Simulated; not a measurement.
**Run report: Ga2O, single-point calculation**

Ga2O (Fm-3m, 3 atoms in the cell), computed with DFT PBE, scalar-relativistic, plane waves, PAW, spin-polarised.

Figures and captions count atoms from 1; the log counts them from 0 in places.

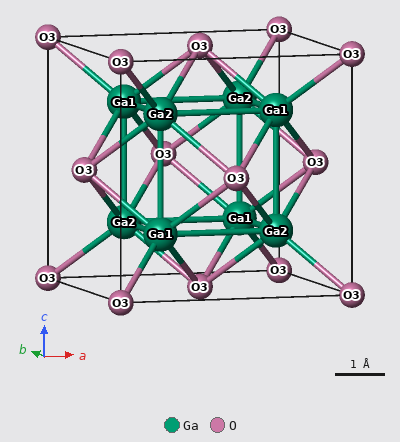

**Figure 1.** The input geometry (ball-and-stick view of the cell 4 times as large as that of the calculation, set on its symmetry axes, seen slightly off an axis; atoms are numbered from 1 in the order of the input). Near neighbours in the crystal (not all of them lie inside the picture): Ga has 6 Ga at 2.50 Å and 4 O at 2.17 Å; O has 8 Ga at 2.17 Å.

### Input
```yaml
crystal:
  lattice:
    - [0.0, 2.5029350649, 2.5029350649]
    - [2.5029350649, 0.0, 2.5029350649]
    - [2.5029350649, 2.5029350649, 0.0]
  atoms:
    - { symbol: Ga, position: [0.25, 0.25, 0.25] }
    - { symbol: Ga, position: [0.75, 0.75, 0.75] }
    - { symbol: O, position: [0.0, 0.0, 0.0], spin: 1.0 }
basis:
  ecutwfc: 420
kpoints:
  mp_grid: { grid: [6, 6, 6] }
hamiltonian:
  xc: pbe
scf:
  occupations: { method: gaussian, width: 0.1 }
  lower_state_search: "off"
output:
  forces: true
  stress: true
  eigenvalues: true
  populations: true
magnetization:
  spin_polarized: true
```

Hardware: 2 threads of Arm Neoverse V1, 24 GiB of memory available, shared host.

Launched with:
```bash
dft run input.yaml --threads 2 --pin off --max-ram 7168MiB --backend cpu --events-out ev --progress --plain --runs-dir out
```

### Output
```
Engine: dft, aarch64-unknown-linux-gnu
Pseudopotentials: kind: paw
Pseudopotential: Ga, paw, valence charge 13, recommended cutoff 420 eV (normal), Ga.paw
Pseudopotential: O, paw, valence charge 6, recommended cutoff 420 eV (normal), O.paw
Functional definition: PBE
  parameter kappa = 0.804
  parameter beta = 0.06672455060314922
  exchange = pbe_x(kappa = kappa, mu = beta*pi^2/3)
  correlation = pbe_c(beta = beta)
Crystal: 3 atoms, lattice volume = 31.360 Å³
Basis set: ecut = 420 eV, 609 PW (Γ), exchange–correlation on 48×48×48 points (8 copies of the dense FFT grid, shifted against one another)
Bands: 21, of which v1, the nominal top of the filled ones, is band 16 counted from 1 (15 counted from 0)
Symmetry: 48 space group operations
Space group: Fm-3m (ITA 225), of the structure as read, at distance tolerance 3.2e-5 Å
Magnetic group: BNS 225.116 (UNI 1618), of the structure as read, at distance tolerance 3.2e-5 Å
k-points: 16 of 216
Non-local potential: Ga, projectors of the file, l = 0: 2, l = 1: 2, l = 2: 3, l = 3: 1
Non-local potential: O, projectors of the file, l = 0: 2, l = 1: 2, l = 2: 1
PAW form: soft (Blöchl's): semilocal exchange-correlation on the pseudo side does not see the compensation charge
PAW one-centre angular grid: Ga, 590 points (default); XC on 64 Gauss nodes
PAW one-centre angular grid: O, 110 points (default); XC on 64 Gauss nodes
Initial density: superposition of atomic densities (chi_scale 0.1, normalization cell, long waves kept (reshape's long-wave potential 0.00 eV rms))
Starting moments: Σ|m| = 1 μB on 1 of 3 sites
Initial wavefunctions: pseudopotential atomic-orbital guess
Functional: x = pbe(κ = 0.804, μ = 0.2195149727645171), c = pbe(β = 0.06672455060314922)
SCF iter   1: F=—  HF=-8128.208990 eV  |F-HF|=—  |Δ(HF+E_count)|=         —  Δρ=6.20e-2 (↑6.20e-2 ↓2.35e-2)  dr2=1.93e0  dr2_m=1.75e-1  M=0.601 μB ∫|m|=0.615 μB  β_m=0.30  ethr=3.10e-3  ⟨swp⟩=4.3  Hψ=2722  notcnv=0
preconditioner: auto → Kerker (q_TF=auto, 2.737 Å⁻¹)  [metal: Δε(μ)=0.024 eV  Ē_g=18.892 eV  σ=0.100 eV  W_gap=0.14  n_scr=14 (ndim 8)  ℏωp=37.5 eV  f_vac=0.000  D(μ)=1.67/eV (n_scr^D=14)]
spin=Collinear: Kerker preconditioning applied to the charge; magnetization (m = ρ↑ − ρ↓) channel mixes plain (no charge-response kernel on spin).
SCF iter   2: F=—  HF=-8127.901220 eV  |F-HF|=—  |Δ(HF+E_count)|=   3.08e-1  Δρ=3.07e-2 (↑3.07e-2 ↓1.46e-2)  dr2=2.54e-1  dr2_m=1.08e-1  M=0.613 μB ∫|m|=0.629 μB  β_m=0.30  ethr=3.10e-3  ⟨swp⟩=2.0  Hψ=1052  notcnv=0  defer=25
SCF iter   3: F=—  HF=-8127.892590 eV  |F-HF|=—  |Δ(HF+E_count)|=   8.63e-3  Δρ=1.86e-2 (↑1.74e-2 ↓1.86e-2)  dr2=3.58e-2  dr2_m=7.99e-2  M=0.562 μB ∫|m|=0.580 μB  β_m=0.30  ethr=7.95e-4  ⟨swp⟩=2.0  Hψ=851  notcnv=0  defer=27
SCF iter   4: F=—  HF=-8127.905484 eV  |F-HF|=—  |Δ(HF+E_count)|=   1.29e-2  Δρ=1.55e-2 (↑1.44e-2 ↓1.55e-2)  dr2=3.28e-3  dr2_m=6.20e-2  M=0.505 μB ∫|m|=0.524 μB  β_m=0.30  ethr=1.12e-4  ⟨swp⟩=2.0  Hψ=1412  notcnv=0  defer=25
SCF iter   5: F=—  HF=-8127.921679 eV  |F-HF|=—  |Δ(HF+E_count)|=   1.62e-2  Δρ=1.30e-2 (↑1.21e-2 ↓1.30e-2)  dr2=1.20e-3  dr2_m=4.47e-2  M=0.467 μB ∫|m|=0.484 μB  β_m=0.30  ethr=1.03e-5  ⟨swp⟩=2.7  Hψ=1177  notcnv=0  defer=25
SCF iter   6: F=—  HF=-8127.932384 eV  |F-HF|=—  |Δ(HF+E_count)|=   1.07e-2  Δρ=1.12e-2 (↑1.12e-2 ↓9.63e-3)  dr2=1.18e-3  dr2_m=3.13e-2  M=0.438 μB ∫|m|=0.454 μB  β_m=0.30  ethr=3.75e-6  ⟨swp⟩=2.0  Hψ=1124  notcnv=0  defer=24
SCF iter   7: F=—  HF=-8127.938944 eV  |F-HF|=—  |Δ(HF+E_count)|=   6.56e-3  Δρ=1.06e-2 (↑8.70e-3 ↓1.06e-2)  dr2=1.22e-3  dr2_m=2.67e-2  M=0.386 μB ∫|m|=0.402 μB  β_m=0.30  ethr=3.69e-6  ⟨swp⟩=1.5  Hψ=927  notcnv=0  defer=24
SCF iter   8: F=—  HF=-8127.944404 eV  |F-HF|=—  |Δ(HF+E_count)|=   5.46e-3  Δρ=9.55e-3 (↑7.93e-3 ↓9.55e-3)  dr2=1.13e-3  dr2_m=2.19e-2  M=0.343 μB ∫|m|=0.359 μB  β_m=0.30  ethr=3.69e-6  ⟨swp⟩=1.7  Hψ=929  notcnv=0  defer=24
SCF iter   9: F=—  HF=-8127.949046 eV  |F-HF|=—  |Δ(HF+E_count)|=   4.64e-3  Δρ=9.57e-3 (↑6.94e-3 ↓9.57e-3)  dr2=2.93e-3  dr2_m=1.95e-2  M=0.295 μB ∫|m|=0.310 μB  β_m=0.30  ethr=3.52e-6  ⟨swp⟩=1.8  Hψ=835  notcnv=0  defer=24
Mixer restart at iter 9: flushing history
spin-set hold released at iteration 9 (site moments contracting): the magnetisation degrees of freedom join the quasi-Newton model from the next iteration; the mixer history was flushed
SCF iter  10: F=—  HF=-8127.952526 eV  |F-HF|=—  |Δ(HF+E_count)|=   3.48e-3  Δρ=8.10e-3 (↑7.07e-3 ↓8.10e-3)  dr2=9.25e-4  dr2_m=1.65e-2  M=0.257 μB ∫|m|=0.271 μB  β_m=0.38  ethr=3.52e-6  ⟨swp⟩=1.5  Hψ=920  notcnv=0  defer=24
SCF iter  11: F=—  HF=-8127.963803 eV  |F-HF|=—  |Δ(HF+E_count)|=   1.13e-2  Δρ=6.29e-3 (↑3.90e-3 ↓6.29e-3)  dr2=2.21e-3  dr2_m=7.36e-3  M=0.136 μB ∫|m|=0.146 μB  β_m=0.31  ethr=2.89e-6  ⟨swp⟩=2.0  Hψ=1190  notcnv=0  defer=24
SCF iter  12: F=—  HF=-8127.968696 eV  |F-HF|=—  |Δ(HF+E_count)|=   4.89e-3  Δρ=1.80e-3 (↑1.80e-3 ↓6.60e-4)  dr2=5.26e-4  dr2_m=4.06e-4  M=0.057 μB ∫|m|=0.059 μB  β_m=0.52  ethr=2.89e-6  ⟨swp⟩=2.2  Hψ=1216  notcnv=0  defer=23
SCF iter  13: F=—  HF=-8127.969057 eV  |F-HF|=—  |Δ(HF+E_count)|=   3.61e-4  Δρ=3.61e-4 (↑2.25e-4 ↓3.61e-4)  dr2=3.03e-5  dr2_m=1.99e-5  M=0.015 μB ∫|m|=0.015 μB  β_m=0.71  ethr=1.64e-6  ⟨swp⟩=2.0  Hψ=1183  notcnv=0  defer=23
SCF iter  14: F=—  HF=-8127.969095 eV  |F-HF|=—  |Δ(HF+E_count)|=   3.77e-5  Δρ=3.38e-4 (↑9.09e-5 ↓3.38e-4)  dr2=1.71e-5  dr2_m=1.17e-5  M=0.013 μB ∫|m|=0.014 μB  β_m=0.86  ethr=9.48e-8  ⟨swp⟩=2.0  Hψ=999  notcnv=0  defer=23
SCF iter  15: F=—  HF=-8127.969107 eV  |F-HF|=—  |Δ(HF+E_count)|=   1.18e-5  Δρ=1.05e-4 (↑9.59e-5 ↓1.05e-4)  dr2=1.83e-7  dr2_m=2.83e-6  M=0.007 μB ∫|m|=0.008 μB  β_m=0.76  ethr=5.34e-8  ⟨swp⟩=2.2  Hψ=979  notcnv=0  defer=23
SCF iter  16: F=—  HF=-8127.969110 eV  |F-HF|=—  |Δ(HF+E_count)|=   3.89e-6  Δρ=5.65e-5 (↑5.65e-5 ↓4.62e-5)  dr2=2.07e-7  dr2_m=7.26e-7  M=0.004 μB ∫|m|=0.004 μB  β_m=0.88  ethr=3.13e-10  ⟨swp⟩=8.0  Hψ=3338  notcnv=0
SCF iter  17: F=—  HF=-8127.969112 eV  |F-HF|=—  |Δ(HF+E_count)|=   1.81e-6  Δρ=2.48e-5 (↑1.83e-5 ↓2.48e-5)  dr2=3.12e-7  dr2_m=6.15e-8  M=0.001 μB ∫|m|=0.001 μB  β_m=0.94  ethr=5.72e-10  ⟨swp⟩=2.3  Hψ=1174  notcnv=0
iter 18 did not close the SCF: its close was put off for a magnetic moment that had not settled (scf_convergence_deferred on its scf_iter line)
SCF iter  18: F=-8127.969112 eV  HF=-8127.969112 eV  |F-HF|=2.19e-8  |Δ(HF+E_count)|=   1.79e-7  Δρ=6.78e-6 (↑4.20e-6 ↓6.78e-6)  dr2=3.36e-8  dr2_m=2.05e-9  M=0.000 μB ∫|m|=0.000 μB  β_m=0.97  ethr=3.13e-10  ⟨swp⟩=2.8  Hψ=2691  notcnv=0
iter 19 did not close the SCF: its close was put off for a magnetic moment that had not settled (scf_convergence_deferred on its scf_iter line)
SCF iter  19: F=-8127.969112 eV  HF=-8127.969112 eV  |F-HF|=1.30e-9  |Δ(HF+E_count)|=   6.40e-9  Δρ=3.32e-6 (↑3.32e-6 ↓3.05e-6)  dr2=4.35e-10  dr2_m=2.83e-9  M=0.000 μB ∫|m|=0.000 μB  β_m=0.99  ethr=1.05e-10  ⟨swp⟩=1.6  Hψ=1947  notcnv=0
SCF iter  20: F=-8127.969112 eV  HF=-8127.969112 eV  |F-HF|=3.64e-11  |Δ(HF+E_count)|=   5.03e-9  Δρ=2.93e-7 (↑2.19e-7 ↓2.93e-7)  dr2=8.47e-12  dr2_m=1.69e-11  M=-0.000 μB ∫|m|=0.000 μB  ethr=1.36e-12  ⟨swp⟩=1.0  Hψ=2033  notcnv=0
WARN: the starting moments were not kept: the SCF closed with an absolute magnetisation of 2.5e-5 μB, where they sum to 1 μB in size (1 site). That is at most 0.1 of that sum. Measured as dr2_m measures the in/out step, that magnetisation stands 1.7e-10 eV from none, at or under the dr2_threshold of 1.0e-7 eV: it is no larger than a step whose dr2_m would equal this threshold. The system may hold no moment; this SCF shows only that its start led to no more than that. To try another start: raise the starting moments (crystal.atoms[].spin, magnetization.per_species, magnetization.initial_magnetization, or on a non-collinear deck that types none of these the spinor_matrix: blocks that start its atoms; where the total moment is fixed, keep their sum and leave initial_magnetization as it is; typed ones take the place of any that the run laid by itself, positive ones on a crystal's lanthanoids without a Hubbard term where scf.initial_density.shell_occupations: [] is typed) or, if the notice of its spin-set hold's release reads "site moments contracting" or "site moments show no strong build", lengthen the hold (scf.mixing.spin_hold: { on: { confirm: 4 } }). Each may lead to a state that holds a moment. A second SCF, from the converged charge density, with the starting moments and any scf.initial_density.shell_occupations laid on it anew, would have followed, and was not run: the deck does not ask for one (magnetization.retry_lost_moments is false, the default). To let it run, set magnetization.retry_lost_moments: true and run the deck again, where that key's refused combinations let it; where memory then withholds it, that run's warning says so.
SCF 1 converged in 20 iterations: F = -8127.969112 eV  dr2 = 8.47e-12
  greatest PAW one-centre occupation: 0.995 electrons in one spin orbital (limit 2), on the Ga atom at site 1 (counted from 0), in its partial waves of l = 2
```

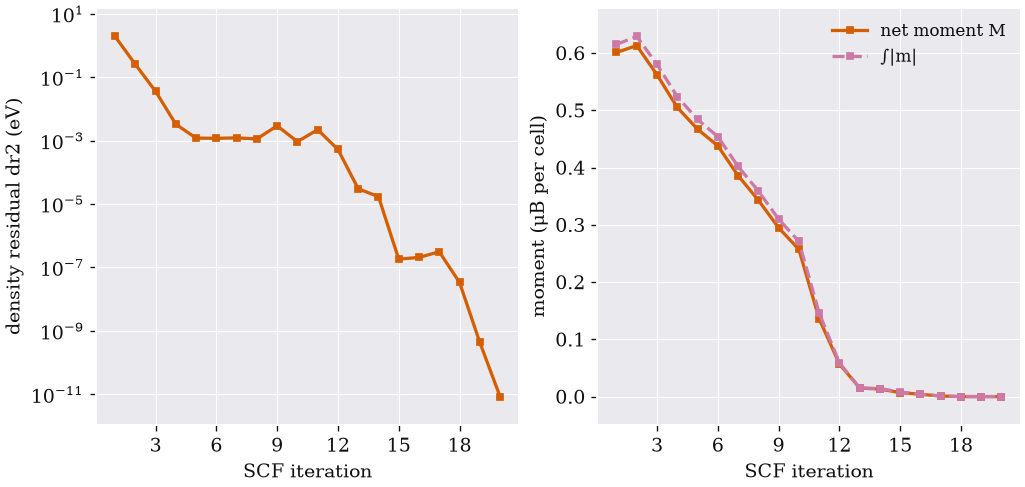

**Figure 2.** Convergence of the self-consistent field: density residual dr2 and magnetic moment against the SCF iteration. The residual falls unevenly and jumps up by a factor of two or more 2 times on the way down. The net moment goes from 0.6 to 0.0 μB per cell, and ∫|m| falls to zero.

```
SCF converged after 20 iterations
Magnetization: -0.0000 μB (16.0000 up, 16.0000 down)
Absolute magnetization: 0.0000 μB (∫|ρ↑−ρ↓|, with the PAW one-centre terms)
Spin contamination: 0.0000 ħ² per cell (⟨S²⟩ above its minimum at these occupations)
Per-site moments (μB) at R_I (Å): [(-2.14475968399522e-6, 0.8941372069683292), (-2.144759684104732e-6, 0.8941372069683292), (-9.338021162097498e-6, 0.8941372069683292)]
Free energy (F): -8127.969112 eV
Harris-Foulkes:  -8127.969112 eV  (|F-HF|=3.64e-11)
Internal energy: -8127.957675 eV  (E = F + TS)
E sigma→0 (E₀):  -8127.963394 eV
Entropy (-TS):   -0.011438 eV (-3.813 meV/atom)
Fermi energy:    15.856239 eV
--- Per-component energies (eV) ---
  E_band       = 84.979027
  E_kinetic    = 421.827964
  E_local      = -3315.237402  (includes V_loc(G=0)·N_el)
  E_nonlocal   = 895.078891
  E_hartree    = 1573.633768
  E_xc         = -220.107604
  E_vxc        = -220.511899  (∫ρ·V_xc dr)
  E_paw        = -4127.266014  (= ΣΔE_a)
  E_vpaw       = -843.448084  (= ΣTr[D̂ρ^β])
  E_aug_tail   = 0.002003  (compensation charges beyond the density's cutoff)
  E_ewald      = -3355.889280
  E_smearing   = -0.011438  (= −TS)
  E_closure    = 0.000000  (closes the sum)
  Σ components = -8127.969112   (vs F -8127.969112, Δ=0.00e0)
--- Forces (eV/Å), atoms counted from 1 ---
  atom   1  Ga    -0.00000000     0.00000000     0.00000000
  atom   2  Ga    -0.00000000     0.00000000     0.00000000
  atom   3  O     -0.00000000    -0.00000000     0.00000000
  max |Σ_I F_I| component: 3.70e-17 eV/Å
--- Stress (GPa, compression-positive) ---
       77.801331       0.000000      -0.000000
       -0.000000      77.801331       0.000000
       -0.000000       0.000000      77.801331
  P = ⅓ Tr σ = 77.8013 GPa (778.013 kbar)
--- Band table (eV; the first three rows and the last of 32) ---
  k-point 0 ↑: bands = ["-6.3894", "-0.6905", "-0.6905", "-0.5945", "-0.5945", "-0.5945", "0.2489", "0.2489", "0.2489", "0.4991", "0.4991", "7.0372", "10.0081", "10.0081", "10.0081", "17.2679", "17.2679", "17.2679", "21.6408", "24.5256", "24.5256"]
  k-point 1 ↑: bands = ["-6.2399", "-0.6339", "-0.6339", "-0.5169", "-0.5169", "-0.4956", "0.2029", "0.2111", "0.2111", "0.4083", "0.4083", "6.3473", "9.7993", "9.7993", "10.3305", "15.9503", "17.7352", "17.7352", "22.6211", "23.1619", "23.1619"]
  k-point 2 ↑: bands = ["-5.9316", "-0.4610", "-0.4610", "-0.3308", "-0.3308", "-0.2082", "0.0991", "0.0991", "0.1616", "0.1715", "0.1715", "4.9433", "9.4511", "9.4511", "10.4137", "15.5197", "18.2414", "18.2414", "21.6922", "22.7250", "22.7250"]
  k-point 15 ↓: bands = ["-5.6009", "-0.5166", "-0.4165", "-0.2994", "-0.1737", "-0.0608", "0.0053", "0.0827", "0.2102", "0.2331", "0.2745", "5.5555", "6.7533", "7.2263", "13.7699", "14.9439", "16.1989", "17.1640", "20.6259", "24.6522", "27.1060"]
--- Löwdin populations: 3 sites ---
  site symbol       q [e]    m [muB]
     0     Ga     12.6318    -0.0000
     1     Ga     12.6318    -0.0000
     2      O      6.6089    -0.0000
  spilling = 0.003984 (of n_electrons = 32.000000)
```

### Summary

```json
{"quantity": "outcome", "value": "converged"}
{"quantity": "space group (tolerance 0.01 Å)", "value": "Fm-3m (225)"}
{"quantity": "electrons treated", "value": "32"}
{"quantity": "free energy", "value": "−8127.9691 eV"}
{"quantity": "Fermi energy", "value": "15.856 eV"}
{"quantity": "gap on the k-point mesh", "value": "none (metallic)"}
{"quantity": "net moment of the cell", "value": "0.00 μB"}
{"quantity": "integrated absolute moment", "value": "0.00 μB"}
{"quantity": "pressure", "value": "77.80 GPa"}
{"quantity": "largest force (length of the vector)", "value": "under 0.001 eV/Å"}
{"quantity": "wall time", "value": "1.6 s (CPU time 3 s)"}
{"quantity": "peak memory", "value": "0.28 GiB"}
```

### Remarks

The program warns: some starting moments were not kept. The cell is under a pressure of 78 GPa at this level, so it is not at its equilibrium volume.
